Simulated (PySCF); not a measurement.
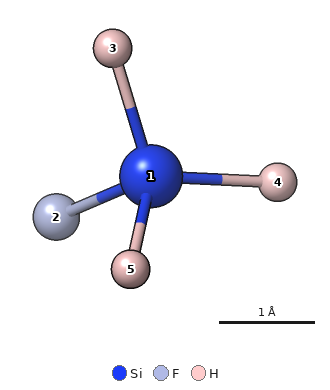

Fig. 1: The structure as given in the input (ball-and-stick view, seen at a tilt; atoms are numbered from 1 in the order of the input). Bond lengths as drawn: F–Si 1.61 Å and H–Si 1.45 Å.

## Calculation of the molecule and its ions of SiH$_{3}$F

System: SiH$_{3}$F.
Method: EOM-CCSD/Roos-DZ, RHF, sfX2C (PySCF 2.14.0).

The geometry comes from this level: GFN2-xTB.

**Input file (job.py)**
```python
import numpy
from pyscf import gto, cc

mol = gto.M(
    atom='''
Si
F 1 1.605741
H 1 1.453907 2 105.09502
H 1 1.454081 3 113.43858 2 114.34149
H 1 1.453972 3 113.47154 2 -114.28784
''',
    basis='roos-dz',
    symmetry=True,
    verbose=3,
    charge=0,
    max_memory=1860,
)

mf = mol.RHF()
mf = mf.sfx2c1e()
mf.kernel()

mycc = cc.CCSD(mf)
mycc.kernel()
etot = mycc.e_tot
print('E = %.10f Eh' % etot)

e, vec = mycc.ipccsd(nroots=4)
roots = numpy.atleast_1d(e) * 27.211386
print('EOM-IP-CCSD roots (eV)')
for i, w in enumerate(roots, 1):
    print('%3d %10.4f' % (i, w))
```

Machine: 1 thread of Arm Neoverse V1, 24 GiB of memory available, shared host.

Launch command:
```bash
OMP_NUM_THREADS=1 python job.py
```

**Output**
```
converged SCF energy = -390.851662363703
E(CCSD) = -391.2404063514561  E_corr = -0.3887439877529246
E = -391.2404063515 Eh
EOM-IP-CCSD roots (eV)
  1    12.9123
  2    12.9124
  3    15.9123
  4    15.9129
```

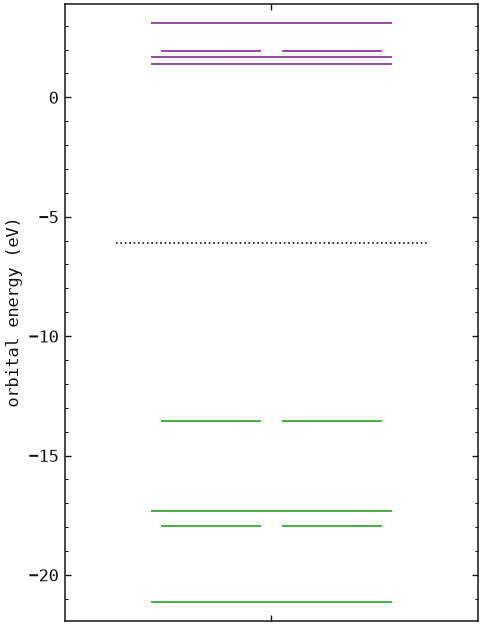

Fig. 2: Orbital energies near the frontier (SCF reference); the dotted line parts filled from empty levels, and levels within 0.02 eV of each other stand side by side. Highest filled −13.54 eV, lowest empty 1.38 eV, 14.92 eV apart.

**Results in brief**

```csv
quantity,value
outcome,converged
total energy,−391.240406 hartree
SCF energy,−390.851662 hartree
correlation energy,−0.388744 hartree
basis functions,77
T1 diagnostic,0.009
HOMO of the SCF reference,−13.54 eV
LUMO of the SCF reference,1.38 eV
ionisation energy,"12.91, 12.91, 15.91 eV"
wall time,23 s
peak memory,0.41 GiB
```
